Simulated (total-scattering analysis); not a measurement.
# Diamond-type Si from 200 to 2020 K: peaks of G(r) and thermal motion

512 atoms of diamond-type Si were heated step by step at zero pressure. The method: classical molecular dynamics, EDIP (Justo, Bazant, Kaxiras, Bulatov and Yip, Phys. Rev. B 58, 2539 (1998)). On the left stands the X-ray G(r) at three temperatures, each an average over 5.2 ps, on the right the mean square displacement along one direction.

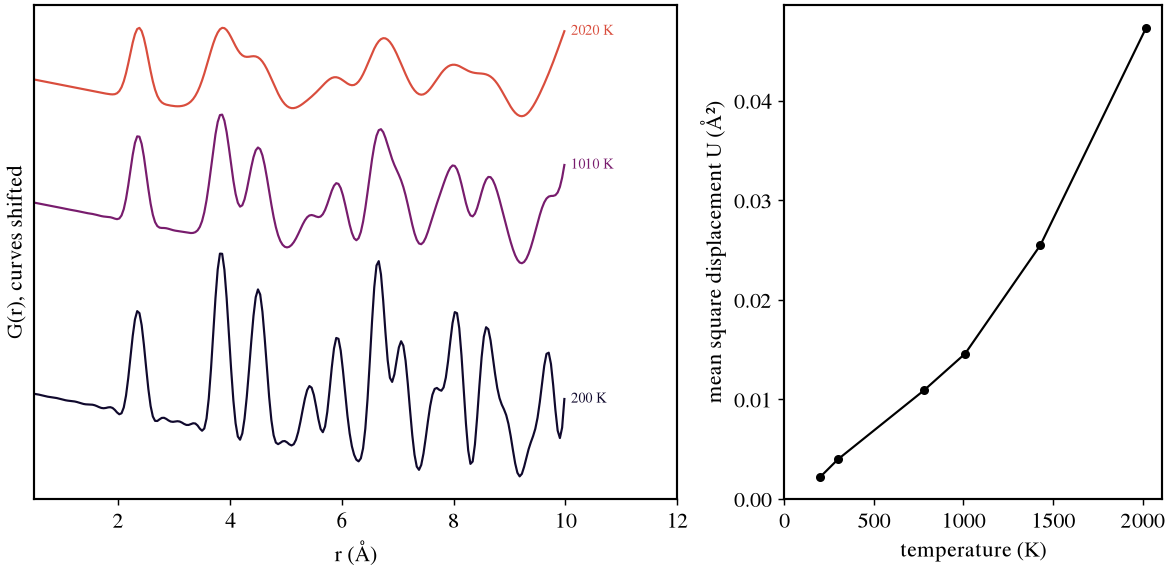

The peaks of G(r) are the distances between atoms; small ripples between them can come from the limited range of Q. Heating makes them wider and lower, since every atom swings further: U of Si grows from 0.0022 Å² at 200 K to 0.047 Å² at 2020 K. Over that range T rises 10.1-fold and U 21.8-fold, far more than in proportion: at the highest temperature the vibrations are no longer harmonic at all. The motion is classical, so U goes to zero with the temperature; real atoms keep their zero-point motion. None of the runs shown melted in its few picoseconds. A small perfect crystal without a surface can be heated well beyond its melting point before it melts.

Values given without a source come from calculations.

The run (LAMMPS, dynamics of 58002 steps in all, Si, 512 atoms) took 30 s on 1 thread of Intel Xeon Platinum 8375C at 2.90GHz (Ice Lake), shared host.
